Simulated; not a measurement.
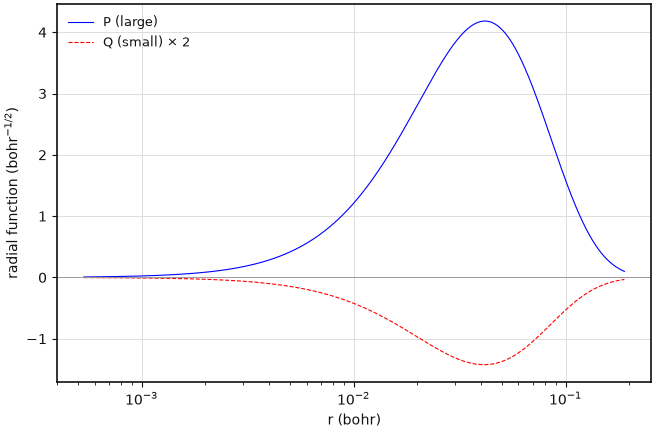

The Pu⁸⁶⁺ ion; electrons: [He] 2s2 2p4 (open shells shared over both j by 2j + 1). Level of theory: Dirac Kohn-Sham, PBE, spin-unpolarised, spherical densities, point nucleus. Computed with the in-house radial solver.

The plot shows the large and small radial components of one occupied spinor.

### Which spinor (n, l, j) is it?

It is 2p3/2. The spinor has κ = −2: the large component has l = 1 and 0 radial nodes, the small one has l = 2. The small component carries 2.8 % of the norm; ⟨r⟩ = 0.0530 bohr and the eigenvalue is −27.24 keV. The nodes of P give n − l − 1 and its extent picks the shell; Q has as many nodes as P for κ < 0 and one more for κ > 0.

The run behind this took 0.05 s of wall time on one thread (processor not recorded).
